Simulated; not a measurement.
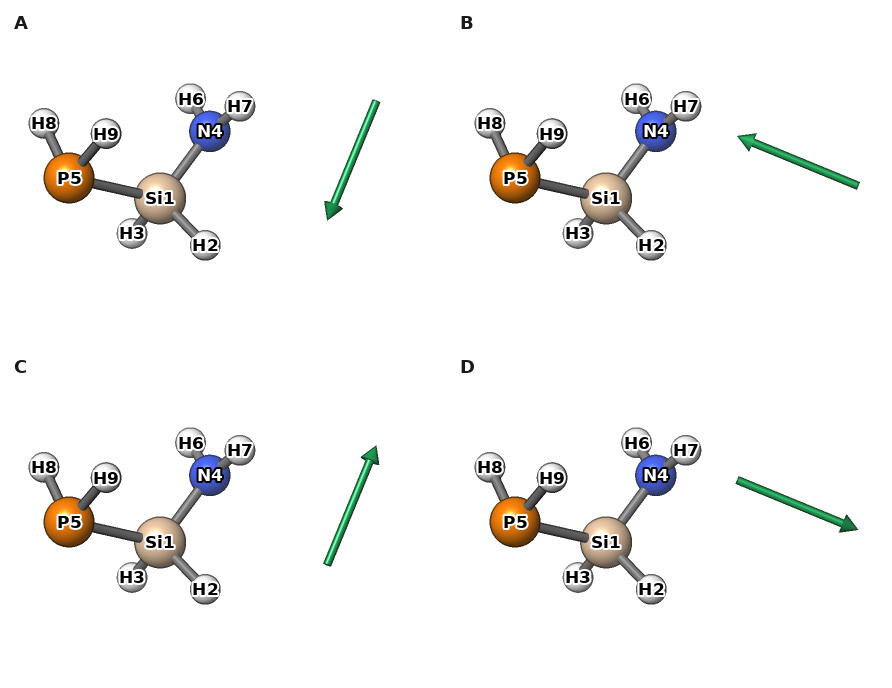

The same molecule four times, each with an arrow. Computed geometry: PBE0-D4/def2-TZVP optimisation. Properties computed with RKS PBE0-D4/def2-TZVP.

Question: Which arrow points along the dipole moment, from the negative to the positive end?

Answer: C. The dipole moment is 2.03 D; it points from the side of H2, H3, P5 to the side of H6, H7 (the outermost atoms at the two ends).

Timing: the PBE0-D4/def2-TZVP relaxation behind this (9 atoms in its input) took 8 s on 8 threads of Arm Neoverse V2. The host was shared, so the time is rough. The program was a development build.
